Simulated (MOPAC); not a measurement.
## Single-point calculation, with input and output: CH3BrF2Sn (charge +1)

System: CH3BrF2Sn, charge +1, multiplicity 2.
Method: PM6, unrestricted (MOPAC 23.2.5).

The geometry was optimised with PM6.

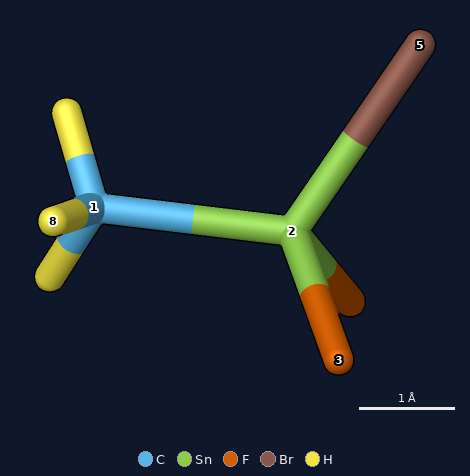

The structure (stick view, seen at a tilt; atoms are numbered from 1 in the order of the input). Sticks mark near contacts. Bond lengths as drawn: Br–Sn 2.42 Å, C–H 1.09 Å, C–Sn 2.10 Å and F–Sn 1.97 Å.

**The input (job.mop)**
```
PM6 UHF CHARGE=1 DOUBLET DISP 1SCF AUX(PRECISION=9) THREADS=1
PM6 energy

C -0.964594 1 -0.252722 1 0.673060 1
Sn 0.732894 1 0.159498 1 -0.492464 1
F 2.304523 1 0.381907 1 0.675316 1
F 1.148436 1 -1.389585 1 -1.637302 1
Br 0.642155 1 2.105096 1 -1.934643 1
H -1.884698 1 0.063418 1 0.182306 1
H -1.048843 1 -1.324638 1 0.867267 1
H -0.911992 1 0.248445 1 1.640963 1
```

Hardware: 1 thread of Arm Neoverse V2, 24 GiB of memory available, shared host.

Launched with:
```bash
mopac job.mop
```

**Output**
```
MOPAC v23.2.5
PM6 CALCULATION RESULTS

 *  PM6        - The PM6 Hamiltonian to be used
 *  DOUBLET    - SPIN STATE DEFINED AS A DOUBLET
 *  UHF        - UNRESTRICTED HARTREE-FOCK CALCULATION
 *
 *
 *
 *                 CHARGE ON SYSTEM = +1
 *
 *
 *
 *  1SCF       - DO 1 SCF AND THEN STOP
 *  THREADS=1  - MULTI-THREADING NOT USED
 *  AUX        - OUTPUT AUXILIARY INFORMATION
 *  DISP       - PRINT DISPERSION AND HYDROGEN BOND ENERGIES
PM6 UHF CHARGE=1 DOUBLET DISP 1SCF AUX(PRECISION=9) THREADS=1
 PM6 energy

   ATOM   CHEMICAL          X               Y               Z
  NUMBER   SYMBOL      (ANGSTROMS)     (ANGSTROMS)     (ANGSTROMS)

     1       C         -0.96459400  *  -0.25272200  *   0.67306000  *
     2      Sn          0.73289400  *   0.15949800  *  -0.49246400  *
     3       F          2.30452300  *   0.38190700  *   0.67531600  *
     4       F          1.14843600  *  -1.38958500  *  -1.63730200  *
     5      Br          0.64215500  *   2.10509600  *  -1.93464300  *
     6       H         -1.88469800  *   0.06341800  *   0.18230600  *
     7       H         -1.04884300  *  -1.32463800  *   0.86726700  *
     8       H         -0.91199200  *   0.24844500  *   1.64096300  *

          CARTESIAN COORDINATES

    NO.       ATOM           X           Y           Z

     1         C         -0.9646     -0.2527      0.6731
     2        Sn          0.7329      0.1595     -0.4925
     3         F          2.3045      0.3819      0.6753
     4         F          1.1484     -1.3896     -1.6373
     5        Br          0.6422      2.1051     -1.9346
     6         H         -1.8847      0.0634      0.1823
     7         H         -1.0488     -1.3246      0.8673
     8         H         -0.9120      0.2484      1.6410

           Empirical Formula: C H3 Sn F2 Br  =     8 atoms

      MOLECULAR POINT GROUP   :   C1

 DOUBLET STATE CALCULATION

          UHF CALCULATION, NO. OF ALPHA ELECTRONS =   16
                           NO. OF BETA  ELECTRONS =   15

 -------------------------------------------------------------------------------
 PM6 UHF CHARGE=1 DOUBLET DISP 1SCF AUX(PRECISION=9) THREADS=1
 PM6 energy

     1SCF WAS SPECIFIED, SO BFGS WAS NOT USED
     SCF FIELD WAS ACHIEVED

                              PM6 CALCULATION

          FINAL HEAT OF FORMATION =        100.90601 KCAL/MOL =     422.19075 KJ/MOL

          TOTAL ENERGY            =     -32268.61410 KCAL/MOL = ELECTRONIC ENERGY + CORE-CORE REPULSION
          ENERGY OF ATOMS         =      32369.52011 KCAL/MOL
                              SUM =        100.90601 KCAL/MOL
          DISPERSION ENERGY       =          0.00000 KCAL/MOL
                              SUM =        100.90601 KCAL/MOL = FINAL HEAT OF FORMATION

          TOTAL ENERGY            =      -1399.29955 EV
          ELECTRONIC ENERGY       =      -3300.89228 EV
          CORE-CORE REPULSION     =       1901.59274 EV
          COSMO AREA              =        140.05 SQUARE ANGSTROMS
          COSMO VOLUME            =        132.87 CUBIC ANGSTROMS

          IONIZATION POTENTIAL    =         16.890116 EV
          ALPHA SOMO LUMO (EV)    =        -16.898 -7.008
          BETA  SOMO LUMO (EV)    =        -16.890-10.356
          NO. OF ALPHA ELECTRONS  =         16
          NO. OF BETA  ELECTRONS  =         15
          MOLECULAR WEIGHT        =        251.6255         POINT GROUP:  C1

          MOLECULAR DIMENSIONS (Angstroms)

            Atom       Atom       Distance
            H     7   Br     5     4.74060
            H     6    F     3     3.97990
            H     8    F     4     3.77649

          SCF CALCULATIONS        =          1

          WALL-CLOCK TIME         =      0.027 SECONDS
          COMPUTATION TIME        =      0.028 SECONDS

   ATOM   CHEMICAL          X               Y               Z
  NUMBER   SYMBOL      (ANGSTROMS)     (ANGSTROMS)     (ANGSTROMS)

     1       C         -0.96459400  *  -0.25272200  *   0.67306000  *
     2      Sn          0.73289400  *   0.15949800  *  -0.49246400  *
     3       F          2.30452300  *   0.38190700  *   0.67531600  *
     4       F          1.14843600  *  -1.38958500  *  -1.63730200  *
     5      Br          0.64215500  *   2.10509600  *  -1.93464300  *
     6       H         -1.88469800  *   0.06341800  *   0.18230600  *
     7       H         -1.04884300  *  -1.32463800  *   0.86726700  *
     8       H         -0.91199200  *   0.24844500  *   1.64096300  *

                             CARTESIAN COORDINATES

   1    C       -0.964594000    -0.252722000     0.673060000
   2   Sn        0.732894000     0.159498000    -0.492464000
   3    F        2.304523000     0.381907000     0.675316000
   4    F        1.148436000    -1.389585000    -1.637302000
   5   Br        0.642155000     2.105096000    -1.934643000
   6    H       -1.884698000     0.063418000     0.182306000
   7    H       -1.048843000    -1.324638000     0.867267000
   8    H       -0.911992000     0.248445000     1.640963000

           Empirical Formula: C H3 Sn F2 Br  =     8 atoms

      MOLECULAR POINT GROUP   :   C1

          ALPHA EIGENVALUES
 -43.01169 -42.89381 -33.60613 -29.39692 -22.58740 -20.26317 -19.80915 -19.55942
 -19.30104 -19.10761 -18.95462 -18.82064 -18.61889 -18.31957 -17.59047 -16.89778
  -7.00784  -3.70173  -3.10414  -2.53393   0.84947   0.98811   2.13456 100.10984
 100.19848 100.91047 101.73477 101.87310

           BETA EIGENVALUES
 -42.98091 -42.88875 -29.38866 -28.92517 -22.21386 -19.76971 -19.51570 -19.38681
 -19.12018 -18.92447 -18.80892 -18.26893 -18.11016 -17.45874 -16.89012 -10.35592
  -6.84043  -3.64715  -3.10570  -2.45600   0.85767   0.99670   2.13863 102.13915
 102.15619 103.18255 103.85473 104.08648

              NET ATOMIC CHARGES AND DIPOLE CONTRIBUTIONS

  ATOM NO.   TYPE          CHARGE      No. of ELECS.   s-Pop       p-Pop       d-Pop
    1          C          -0.787234        4.7872     1.12093     3.66630
    2         Sn           1.628963        2.3710     1.07226     1.29878
    3          F          -0.458641        7.4586     1.97953     5.47911
    4          F          -0.452195        7.4522     1.97963     5.47256
    5         Br           0.393558        6.6064     1.97921     4.62357     0.00366
    6          H           0.210117        0.7899     0.78988
    7          H           0.239581        0.7604     0.76042
    8          H           0.225851        0.7741     0.77415
 DIPOLE           X         Y         Z       TOTAL
 POINT-CHG.    -4.671     4.040    -0.815     6.229
 HYBRID         0.419     0.341    -0.484     0.725
 SUM           -4.252     4.381    -1.299     6.241

          ATOMIC ORBITAL ELECTRON POPULATIONS

     Atom    s        px        py        pz      x^2-y^2     xz        z^2       yz        xy
    1  C   1.12093   1.18195   1.26607   1.21828
    2 Sn   1.07226   0.50553   0.36974   0.42351
    3  F   1.97953   1.69731   1.97963   1.80217
    4  F   1.97963   1.96984   1.66509   1.83763
    5 Br   1.97921   1.30824   1.67220   1.64313   0.00088   0.00046   0.00041   0.00145   0.00046
    6  H   0.78988
    7  H   0.76042
    8  H   0.77415

                    (SZ)    =    0.500000
                    (S**2)  =    0.752756

          ATOMIC ORBITAL SPIN POPULATIONS

    Atom   Total    s     px     py     pz   x^2-y^2  xz     z^2    yz     xy
         Atomic
    1  C  0.0402  0.004  0.021  0.004  0.012
    2 Sn -0.0388 -0.008 -0.009 -0.012 -0.009
    3  F  0.0020 -0.000  0.002 -0.000  0.001
    4  F  0.0121 -0.000  0.000  0.007  0.005
    5 Br  0.9876  0.005  0.680  0.082  0.220 -0.000 -0.000  0.000 -0.000  0.000
    6  H -0.0012 -0.001
    7  H -0.0007 -0.001
    8  H -0.0011 -0.001

 *                    *
 * JOB ENDED NORMALLY *
 *                    *

 TOTAL JOB TIME:             0.04 SECONDS

 == MOPAC DONE ==
```

**Results in brief**

- outcome: converged
- total energy: −51.423310 hartree
- dispersion energy: 0.000000 hartree
- heat of formation: 100.91 kcal/mol
- basis functions: 28
- ⟨S²⟩: 0.753
- peak memory: 0.094 GiB

**Remarks**

MOPAC's energies along a path are heats of formation.
